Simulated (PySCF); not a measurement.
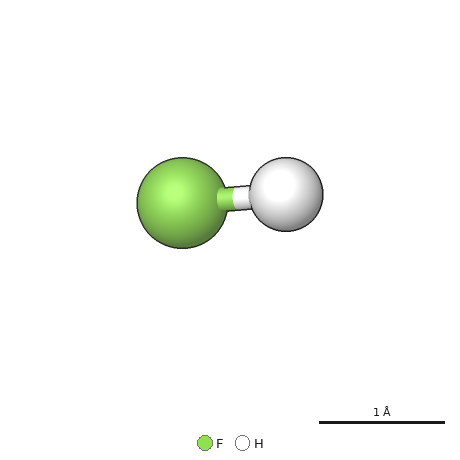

Figure made from data computed with PySCF.

A ball-and-stick model of a molecule.

Description:

Formula HF. As SMILES it reads `F`. This geometry has C∞v symmetry.

Timing: the PBE0-D3(BJ)/def2-SVP geometry optimisation behind this needed 0.66 s of wall time on one thread of Intel Xeon Platinum 8488C. Shared host.
